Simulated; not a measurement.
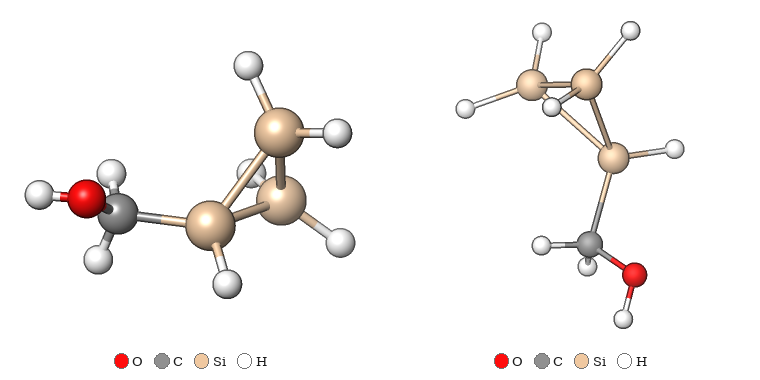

Two views of one molecule.

Identify the structure.

It has 13 atoms: 1 carbon, 8 hydrogen, 1 oxygen and 3 silicon (CH8OSi3). SMILES: `OC[SiH]1[SiH2][SiH2]1`. Independent rings (smallest set): 1 of 3 members. Among its groups: alcohol, Si–H bond. This geometry has C1 symmetry. Coordination, clear cases only: 1 O bent; 1 C tetrahedral.

The parts below concern this one geometry. Atoms keep their numbers from picture to picture. The geometry was computed by an optimisation with PBE0-D4/def2-TZVP.

### Geometry

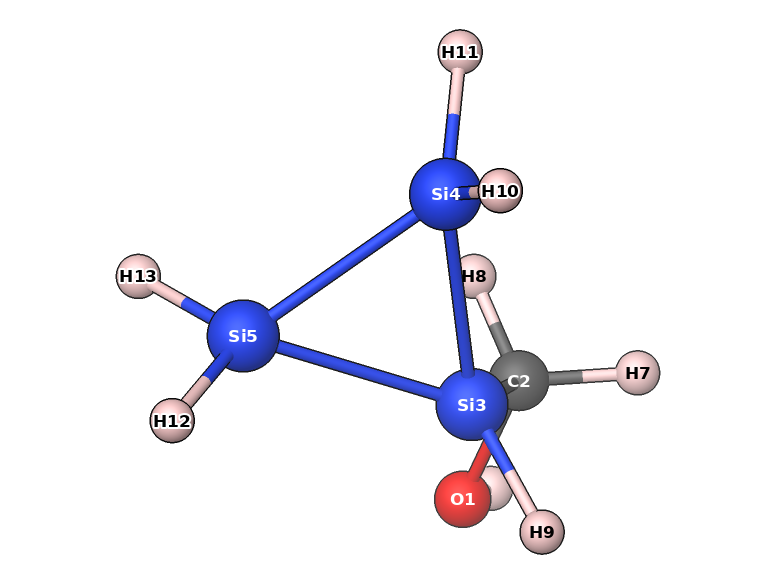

C2 lies behind Si3. The molecule seen a little off the Si3–C2 bond, Si3 in front. Atoms fade into the background with distance from the viewer.

> What is the torsion angle Si4–Si3–C2–O1? The sign is positive where the front bond must turn clockwise to cover the back bond.

−151°, antiperiplanar (anti).

### Vibrations

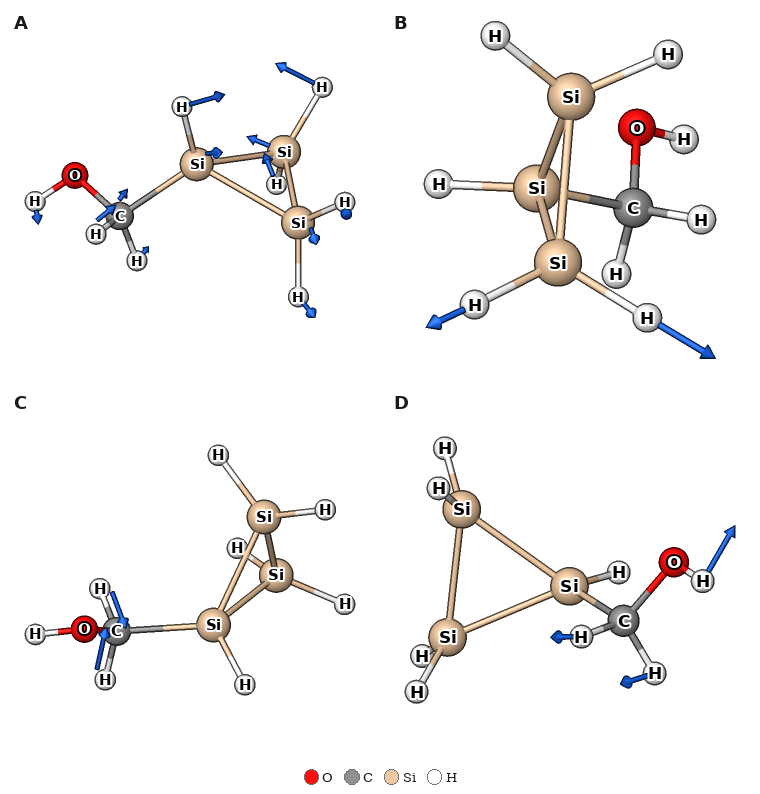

4 normal modes of one molecule or complex, as arrows. Harmonic vibrations computed with RKS PBE0-D4/def2-TZVP at a stationary point of the same level.

> Match the panels to the wavenumbers 374 cm⁻¹, 1188 cm⁻¹, 2214 cm⁻¹, 2994 cm⁻¹.

A: 374 cm⁻¹
B: 2214 cm⁻¹, in-phase stretching of 2 Si–H bonds
C: 2994 cm⁻¹, in-phase stretching of 2 C–H bonds
D: 1188 cm⁻¹, angle bending

### Dipole moment

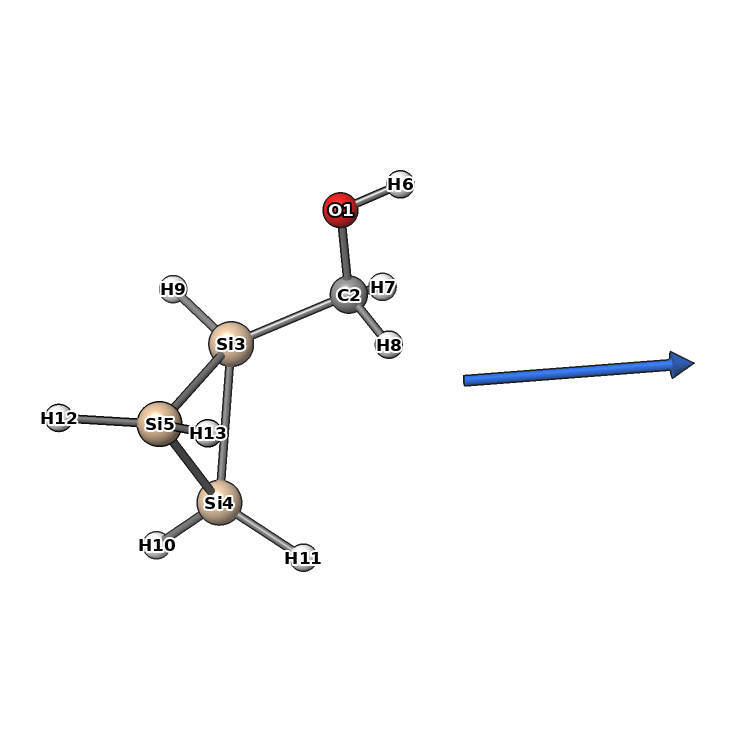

The arrow beside the molecule shows the direction of the dipole moment, from the negative to the positive end (its length means nothing). Properties computed with RKS PBE0-D4/def2-TZVP.

> How large is the dipole moment?

1.98 D; it points from the side of H12 to the side of H6, H7 (the outermost atoms at the two ends).

### Charges

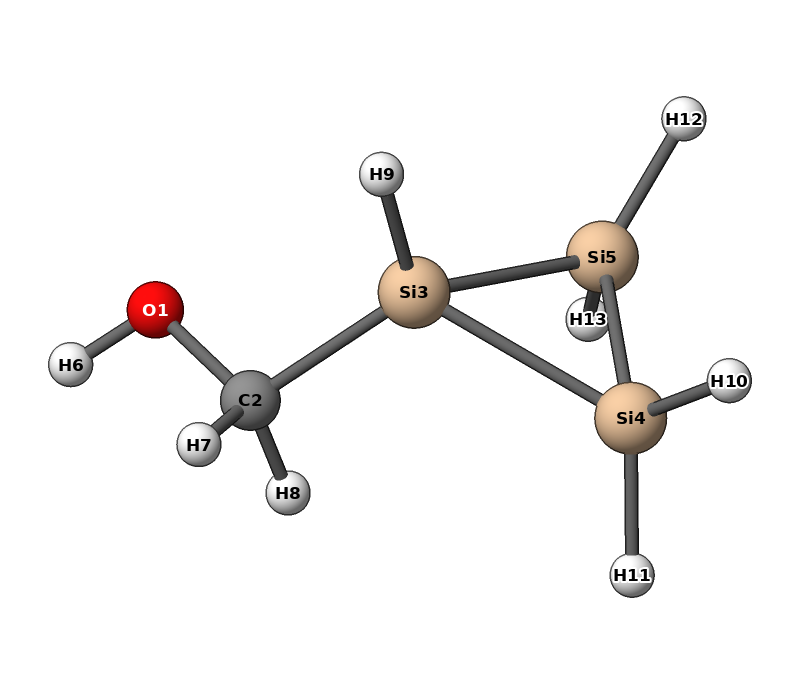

The questions are on Mulliken charges. Level of theory: RKS ωB97M-V/def2-TZVPP.

> Which atom carries the highest charge (most positive or least negative)?

H6 (0.17 e).

> And the lowest?

O1 (−0.31 e).

List the Mulliken charges.

```json
{"atom": "O1", "value (e)": "−0.31"}
{"atom": "C2", "value (e)": "−0.15"}
{"atom": "Si3", "value (e)": "0.12"}
{"atom": "Si4", "value (e)": "−0.02"}
{"atom": "Si5", "value (e)": "0.02"}
{"atom": "H6", "value (e)": "0.17"}
{"atom": "H7", "value (e)": "0.12"}
{"atom": "H8", "value (e)": "0.11"}
{"atom": "H9", "value (e)": "−0.02"}
{"atom": "H10", "value (e)": "−0.01"}
{"atom": "H11", "value (e)": "−0.01"}
{"atom": "H12", "value (e)": "−0.01"}
{"atom": "H13", "value (e)": "−0.01"}
```

Mulliken values depend strongly on the basis set and can even reverse the polarity of a bond.

Timing: 3 timed runs behind this (inputs of 13 atoms) needed 1.4 s to 2.2 min of wall time each, on 4 threads of Arm Neoverse V1 (where recorded). Among them: wB97M-V/def2-TZVPP single point, 22 s; PBE0-D4/def2-TZVP vibrational analysis, 2.2 min. The times give a sense of scale, and aren't a controlled comparison. Some hosts were shared with other jobs. The program was a development build.
